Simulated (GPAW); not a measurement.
# Where the electrons go in Sr₃SbN

Sr₃SbN, cubic, space group Pm3̄m (No. 221); a = 5.216 Å. The map shows the electron density less that of free, spherical, neutral atoms set at the same places, in a plane through a Sr atom and its nearest N neighbour. It comes from a density by PBE in GPAW (a 550 eV cutoff and 5 × 5 × 5 k-points). The geometry is the one relaxed with PBE. Red marks more electrons than in the free atoms, blue fewer; grey discs hide the 0.65 Å about each nucleus in or near the plane.

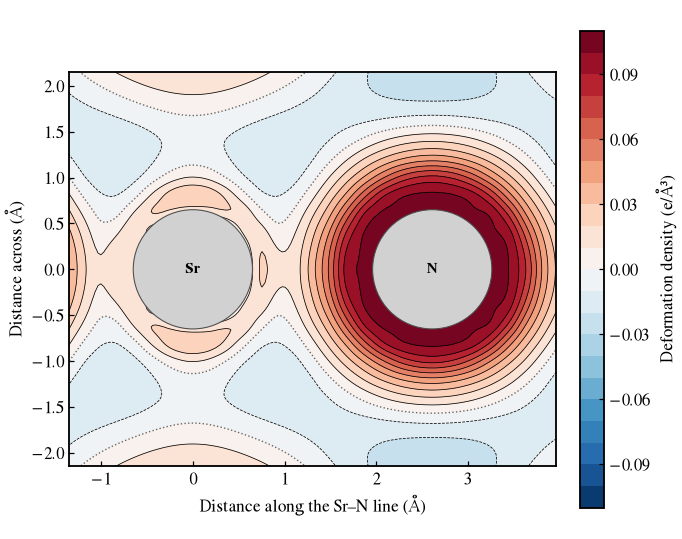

Sr and N are 2.61 Å apart. Halfway between them the deformation density is 0.037 e/Å³. Counted over the region closer to an atom than to any other, the charges are N −0.74 e, Sb −0.30 e and Sr +0.34 e (positive where electrons were lost). In the whole cell, more than half an ångström from the nuclei, the deformation density runs from −0.049 to 0.112 e/Å³. The run says nothing on whether this crystal structure is the stable one.

Unless a measurement is named, the values are calculated.

The run (GPAW, SCF and density, PBE, Sr3SbN, 5 atoms, k-mesh 5×5×5, cutoff 550 eV) took 9 s on 4 MPI ranks of AMD EPYC 9R14 (Zen 4), shared host.
